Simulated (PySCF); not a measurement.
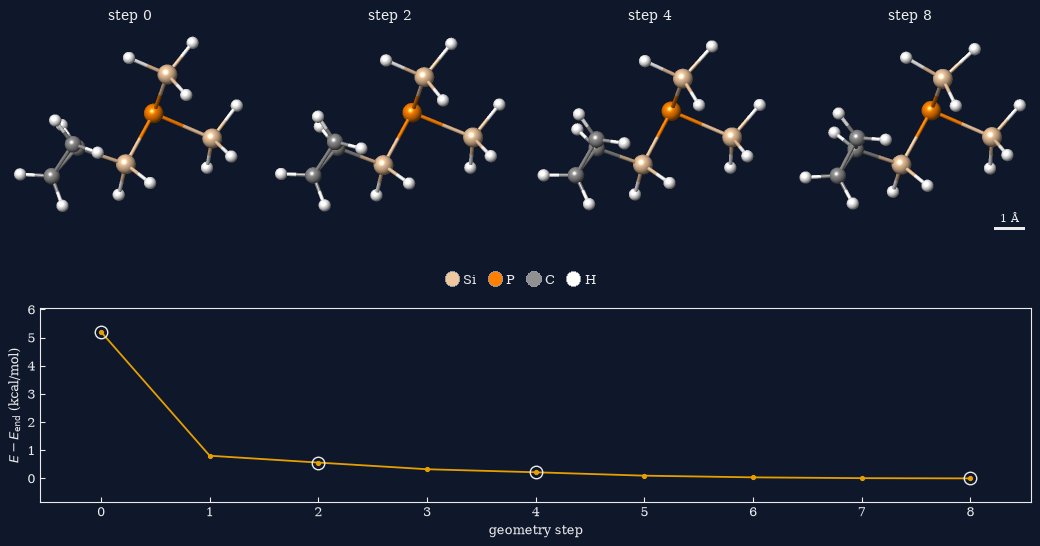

Frames of a relaxation of C₃H₁₃PSi₃, marked on the history of the run. The picture is a ball-and-stick view, seen at a tilt.

The start comes from GFN2-xTB. Its atoms were then displaced at random by about 0.01 Å.

These are results of PySCF 2.14.0, density-fitted response routines, PBE0-D3(BJ)/def2-SVP geometry optimisation, gas phase, not measurements. 

> What happens along the run?

The largest move after the best rigid fit is that of an H atom, 0.57 Å. Largest moves by element: H 0.57 Å, C 0.29 Å, Si 0.28 Å, P 0.19 Å. Among the contacts that change: P–Si 2.187 → 2.264 Å, H–Si 1.443 → 1.495 Å, P–Si 2.208 → 2.256 Å, H–Si 1.466 → 1.497 Å. Among the angles between lasting bonds that change: Si–P–Si 101.9° → 96.8°, Si–P–Si 102.4° → 97.6°, Si–P–Si 100.4° → 97.2°. Over 8 geometry steps the energy falls by 5.20 kcal/mol. From step 0 to 2: an H atom moves most (0.21 Å), energy −4.64 kcal/mol. From step 2 to 4: an H atom moves most (0.23 Å), energy −0.34 kcal/mol. From step 4 to 8: an H atom moves most (0.19 Å), energy −0.22 kcal/mol.

Run time: the PBE0-D3(BJ)/def2-SVP geometry optimisation behind this (20 atoms in its input) took 1.8 min of wall time on one thread of Intel Xeon 6975P-C, with a peak memory of 0.79 GiB. The host was shared with other jobs.
